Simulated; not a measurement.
# Run report: InP, single-point calculation

The run: single-point calculation of InP (2 atoms in the cell). Method and program: DFT, PBE, PAW with the program's default frozen-core files, scalar-relativistic, no spin polarisation.

It belongs to a series of runs on one base structure; here: volume scaled by 1, to set the pressure.

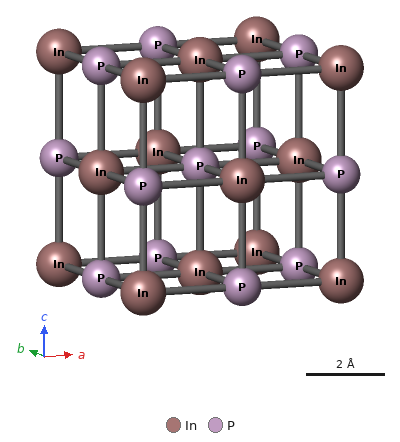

Fig. 1: The structure as given in the input (ball-and-stick view of the cell 4 times as large as that of the calculation, set on its symmetry axes, seen slightly off an axis). Near neighbours in the crystal (not all of them lie inside the picture): In has 6 P at 2.77 Å; P has 6 In at 2.77 Å.

**Results in brief**

| quantity | value |
| --- | --- |
| outcome | converged |
| space group (tolerance 0.01 Å) | Fm-3m (225) |
| electrons treated | 18 |
| free energy | −6353.5348 eV |
| Fermi energy | 9.174 eV |
| pressure | 0.00 GPa |
| largest force (length of the vector) | under 0.001 eV/Å |
| hardware | 1 thread of Arm Neoverse V1, 24 GiB of memory available, shared host |
| wall time | 3.1 s |
| peak memory | 0.33 GiB |

**Input file**
```yaml
crystal:
  lattice:
    - [0.0, 2.7705241214, 2.7705241214]
    - [2.7705241214, 0.0, 2.7705241214]
    - [2.7705241214, 2.7705241214, 0.0]
  atoms:
    - { symbol: In, position: [0.0, 0.0, 0.0] }
    - { symbol: P, position: [0.5, 0.5, 0.5] }
kpoints:
  mp_grid: { grid: [13, 13, 13] }
scf:
  occupations: { method: fermi_dirac, width: 0.1 }
hamiltonian:
  xc: pbe
  pseudopotentials: { kind: paw }
output:
  forces: true
  stress: true
  eigenvalues: true
```

Launch command:
```bash
dft run input.yaml --threads 1 --pin off --max-ram 3584MiB --backend cpu --events-out ev --progress --plain --runs-dir out
```

**Output**
```
Engine: dft, aarch64-unknown-linux-gnu
Pseudopotentials: kind: paw
Pseudopotential: In, paw, valence charge 13, recommended cutoff 420 eV (normal), In.paw
Pseudopotential: P, paw, valence charge 5, recommended cutoff 420 eV (normal), P.paw
Functional definition: PBE
  parameter kappa = 0.804
  parameter beta = 0.06672455060314922
  exchange = pbe_x(kappa = kappa, mu = beta*pi^2/3)
  correlation = pbe_c(beta = beta)
Crystal: 2 atoms, lattice volume = 42.532 Å³
Basis set: ecut = 420 eV, 869 PW (Γ), exchange–correlation on 54×54×54 points (8 copies of the dense FFT grid, shifted against one another)
Bands: 13, of which v1, the nominal top of the filled ones, is band 9 counted from 1 (8 counted from 0)
Symmetry: 48 space group operations
Space group: Fm-3m (ITA 225), of the structure as read, at distance tolerance 3.5e-5 Å
k-points: 84 of 2197
Non-local potential: In, projectors of the file, l = 0: 2, l = 1: 2, l = 2: 2, l = 3: 2
Non-local potential: P, projectors of the file, l = 0: 2, l = 1: 2, l = 2: 2
PAW form: soft (Blöchl's): semilocal exchange-correlation on the pseudo side does not see the compensation charge
PAW one-centre angular grid: In, 590 points (default); XC on 64 Gauss nodes
PAW one-centre angular grid: P, 110 points (default); XC on 64 Gauss nodes
Initial density: superposition of atomic densities (neutral atoms: chi_scale 0, normalization atom), corrected by the library's trained network
Initial wavefunctions: pseudopotential atomic-orbital guess
Functional: x = pbe(κ = 0.804, μ = 0.2195149727645171), c = pbe(β = 0.06672455060314922)
SCF iter   1: F=—  HF=-6353.537313 eV  |F-HF|=—  |Δ(HF+E_count)|=         —  Δρ=2.53e-3  dr2=5.69e-3  ethr=1.77e-3  ⟨swp⟩=5.9  Hψ=6827  notcnv=0
preconditioner: auto → Kerker (q_TF=auto, 2.364 Å⁻¹)  [metal: Δε(μ)=0.073 eV  Ē_g=14.772 eV  σ=0.100 eV  W_gap=0.18  n_scr=14 (ndim 8)  ℏωp=24.2 eV  f_vac=0.000  D(μ)=1.05/eV (n_scr^D=8)]
SCF iter   2: F=—  HF=-6353.535140 eV  |F-HF|=—  |Δ(HF+E_count)|=   2.17e-3  Δρ=1.48e-3  dr2=1.52e-3  ethr=3.16e-5  ⟨swp⟩=2.5  Hψ=2508  notcnv=0
SCF iter   3: F=—  HF=-6353.534825 eV  |F-HF|=—  |Δ(HF+E_count)|=   3.15e-4  Δρ=4.75e-4  dr2=1.18e-4  ethr=8.46e-6  ⟨swp⟩=2.8  Hψ=1787  notcnv=0
SCF iter   4: F=—  HF=-6353.534825 eV  |F-HF|=—  |Δ(HF+E_count)|=   6.87e-7  Δρ=2.43e-4  dr2=1.81e-5  ethr=6.58e-7  ⟨swp⟩=2.2  Hψ=1418  notcnv=0
SCF iter   5: F=—  HF=-6353.534834 eV  |F-HF|=—  |Δ(HF+E_count)|=   9.22e-6  Δρ=7.88e-5  dr2=2.31e-6  ethr=1.00e-7  ⟨swp⟩=2.0  Hψ=1854  notcnv=0
SCF iter   6: F=—  HF=-6353.534834 eV  |F-HF|=—  |Δ(HF+E_count)|=   1.24e-7  Δρ=2.46e-5  dr2=2.56e-7  ethr=1.28e-8  ⟨swp⟩=2.4  Hψ=1897  notcnv=0
SCF iter   7: F=-6353.534834 eV  HF=-6353.534834 eV  |F-HF|=4.07e-9  |Δ(HF+E_count)|=   4.11e-8  Δρ=3.43e-6  dr2=5.54e-9  ethr=5.56e-10  ⟨swp⟩=6.3  Hψ=5306  notcnv=0
SCF 1 converged in 7 iterations: F = -6353.534834 eV  dr2 = 5.54e-9
  greatest PAW one-centre occupation: 0.982 electrons in one spin orbital (limit 2), on the In atom at site 0 (counted from 0), in its partial waves of l = 2
```

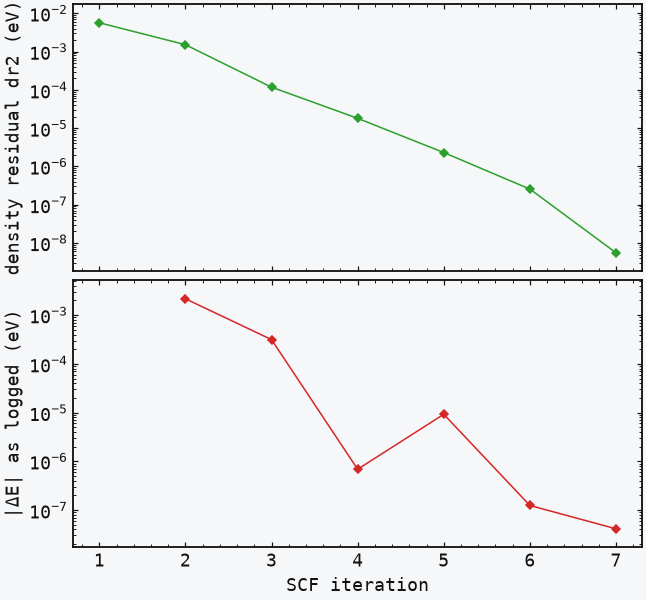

Fig. 2: Convergence of the self-consistent field: density residual dr2 and size of the energy change against the SCF iteration. The residual falls at every step.

```
SCF converged after 7 iterations
Free energy (F): -6353.534834 eV
Harris-Foulkes:  -6353.534834 eV  (|F-HF|=4.07e-9)
Internal energy: -6353.500877 eV  (E = F + TS)
E sigma→0 (E₀):  -6353.517855 eV
Entropy (-TS):   -0.033957 eV (-16.978 meV/atom)
Fermi energy:    9.174188 eV
--- Per-component energies (eV) ---
  E_band       = -13.958412
  E_kinetic    = 311.809415
  E_local      = -1195.897475  (includes V_loc(G=0)·N_el)
  E_nonlocal   = 401.576828
  E_hartree    = 469.797307
  E_xc         = -276.110216
  E_vxc        = -159.277043  (∫ρ·V_xc dr)
  E_paw        = -4724.868444  (= ΣΔE_a)
  E_vpaw       = -311.767845  (= ΣTr[D̂ρ^β])
  E_aug_tail   = 0.000029  (compensation charges beyond the density's cutoff)
  E_ewald      = -1339.808322
  E_smearing   = -0.033957  (= −TS)
  E_closure    = 0.000000  (closes the sum)
  Σ components = -6353.534834   (vs F -6353.534834, Δ=0.00e0)
--- Forces (eV/Å), atoms counted from 1 ---
  atom   1  In    -0.00000000     0.00000000    -0.00000000
  atom   2  P      0.00000000    -0.00000000    -0.00000000
  max |Σ_I F_I| component: 8.38e-31 eV/Å
--- Stress (GPa, compression-positive) ---
        0.003669       0.000000      -0.000000
        0.000000       0.003669      -0.000000
       -0.000000      -0.000000       0.003669
  P = ⅓ Tr σ = 0.0037 GPa (0.037 kbar)
--- Band table (eV; the first three rows and the last of 84) ---
  k-point 0: bands = ["-5.0505", "-5.0505", "-5.0313", "-5.0313", "-5.0313", "-2.8320", "8.8857", "8.8857", "8.8857", "9.6769", "16.2462", "16.2462", "16.2462"]
  k-point 1: bands = ["-5.0531", "-5.0531", "-5.0314", "-5.0276", "-5.0276", "-2.7585", "7.9675", "8.8975", "8.8975", "10.4864", "15.7476", "16.1763", "16.1763"]
  k-point 2: bands = ["-5.0623", "-5.0623", "-5.0321", "-5.0153", "-5.0153", "-2.5401", "6.7102", "8.9359", "8.9359", "11.3694", "15.0526", "15.3992", "15.3992"]
  k-point 83: bands = ["-5.2723", "-5.0552", "-5.0167", "-4.9961", "-4.9209", "0.3202", "4.2692", "5.4764", "5.4843", "11.4357", "13.7727", "15.5427", "16.3206"]
```
